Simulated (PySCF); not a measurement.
# C5H4F2: excited-state calculation

- system: C5H4F2, SMILES C=C=C=CC(F)F
- method: TDDFT PBE0/def2-SVPD, vertical, gas phase, core orbitals frozen in the response (PySCF 2.14.0)

The geometry comes from this level: GFN2-xTB.

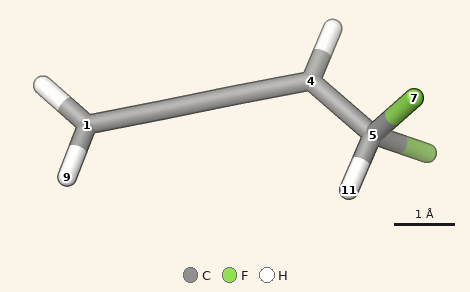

Figure 1. The structure as given in the input (stick view, seen at a tilt; atoms are numbered from 1 in the order of the input). Bond lengths as drawn: C–C 1.26 to 1.50 Å, C–F 1.36 Å and C–H 1.08 to 1.10 Å.

## The input
```
{"job": {"kind": "uv", "xc": "PBE0", "basis": "def2-SVPD", "nstates": 6, "ntriplets": 2}, "charge": 0, "multiplicity": 1}
C      2.614464     1.007233    -0.445167
C      1.431169     0.630542    -0.040377
C      0.290384     0.276324     0.355802
C     -0.903668    -0.098655     0.745544
C     -1.818267    -0.900432    -0.127620
F     -2.283915    -1.992537     0.534309
F     -2.924074    -0.178348    -0.461398
H      3.263677     1.597620     0.180639
H      2.982967     0.738990    -1.422201
H     -1.300145     0.164334     1.716108
H     -1.347168    -1.242401    -1.061603
```

The first line tells a small driver script what to run in PySCF; the rest is the geometry in Å.

Command:
```bash
OMP_NUM_THREADS=1 python <driver script> task.json out
```

## Log
```
coarse grid: 10088 points
cycle   1  E = -391.6972750164  dE =  1.016e+00  |g| = 6.276e-01  |ddm| = 1.341e+01
cycle   2  E = -391.6281542682  dE =  6.912e-02  |g| = 9.093e-01  |ddm| = 2.161e+00
cycle   3  E = -391.7690317645  dE = -1.409e-01  |g| = 9.395e-02  |ddm| = 1.115e+00
cycle   4  E = -391.7704260787  dE = -1.394e-03  |g| = 5.824e-02  |ddm| = 2.129e-01
cycle   5  E = -391.7713570084  dE = -9.309e-04  |g| = 1.747e-02  |ddm| = 9.418e-02
cycle   6  E = -391.7714405343  dE = -8.353e-05  |g| = 3.402e-03  |ddm| = 2.963e-02
cycle   7  E = -391.7714431602  dE = -2.626e-06  |g| = 1.522e-03  |ddm| = 7.333e-03
final grid: 100736 points
cycle   8  E = -391.8283782127  dE = -2.415e-05  |g| = 6.933e-03  |ddm| = 1.739e-01
cycle   9  E = -391.8283700232  dE =  8.190e-06  |g| = 9.680e-03  |ddm| = 4.019e-02
cycle  10  E = -391.8283885254  dE = -1.850e-05  |g| = 1.084e-03  |ddm| = 1.442e-02
cycle  11  E = -391.8283888318  dE = -3.064e-07  |g| = 2.998e-04  |ddm| = 3.513e-03
cycle  12  E = -391.8283888525  dE = -2.077e-08  |g| = 1.215e-04  |ddm| = 7.059e-04
cycle  13  E = -391.8283888558  dE = -3.233e-09  |g| = 4.331e-05  |ddm| = 2.148e-04
cycle  14  E = -391.8283888563  dE = -5.062e-10  |g| = 1.305e-05  |ddm| = 7.885e-05
```

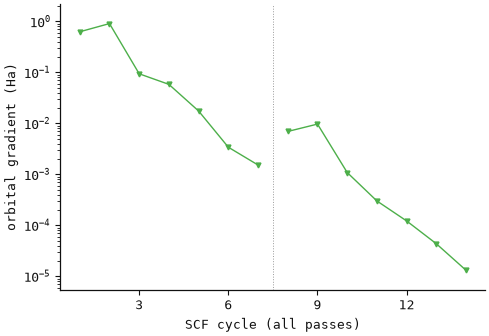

Figure 2. Convergence of the self-consistent field: orbital gradient against the SCF cycle. The dotted line marks the change from a coarse to the final integration grid. The first 7 cycles use a coarse grid, the final grid takes over at cycle 8, and the field converges after 14 cycles in all.

```
converged SCF energy = -391.8283888563

Static polarisability (au): isotropic 72.571, principal 43.166 47.462 127.086

Singlet excitations
state   eV       nm        f      main configurations
  1   4.0571    305.6   0.00000   H-1->L 0.99
  2   5.3810    230.4   0.47743   H->L 0.90, H-1->L+1 0.08
  3   5.9829    207.2   0.00020   H->L+1 0.99
  4   6.7415    183.9   0.00006   H-2->L 0.98
  5   7.1271    174.0   0.00422   H->L+2 0.98
  6   7.5006    165.3   0.05629   H-1->L+2 0.88

Triplet excitations (Tamm-Dancoff, eV): 2.7011 3.7017
```

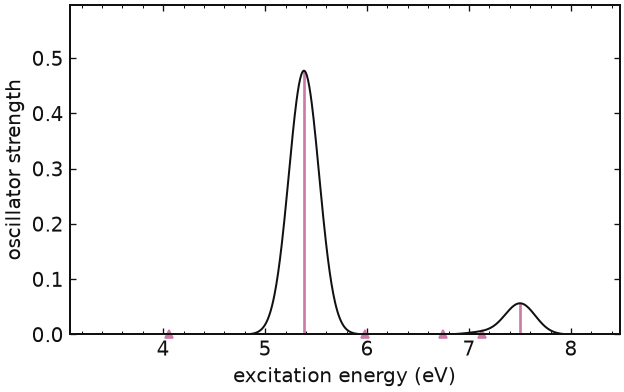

Figure 3. Computed excitations as sticks (degenerate states added up, dark ones marked on the axis), with a Gaussian envelope of 0.35 eV full width at half maximum, scaled to the tallest. Of the 6 states the lowest lies at 4.06 eV (f = 0.000); the strongest line is at 5.38 eV, or 230 nm (f = 0.477).

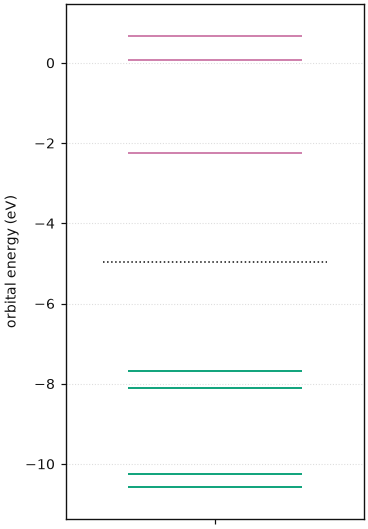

Figure 4. Orbital energies near the frontier; the dotted line parts filled from empty levels, and levels within 0.02 eV of each other stand side by side. Highest filled −7.67 eV, lowest empty −2.24 eV, 5.43 eV apart.

## Results in brief

| quantity | value |
| --- | --- |
| outcome | converged |
| total energy | −391.828389 hartree |
| HOMO | −7.67 eV |
| LUMO | −2.24 eV |
| dipole moment | 3.06 D |
| mean polarisability | 72.57 a.u. |
| lowest singlet excitation | 4.06 eV |
| hardware | 1 CPU thread, shared host |
| wall time | 30 s |
| peak memory | 0.73 GiB |

Hardware: one thread of Arm Neoverse N1. The machine was shared with other jobs.
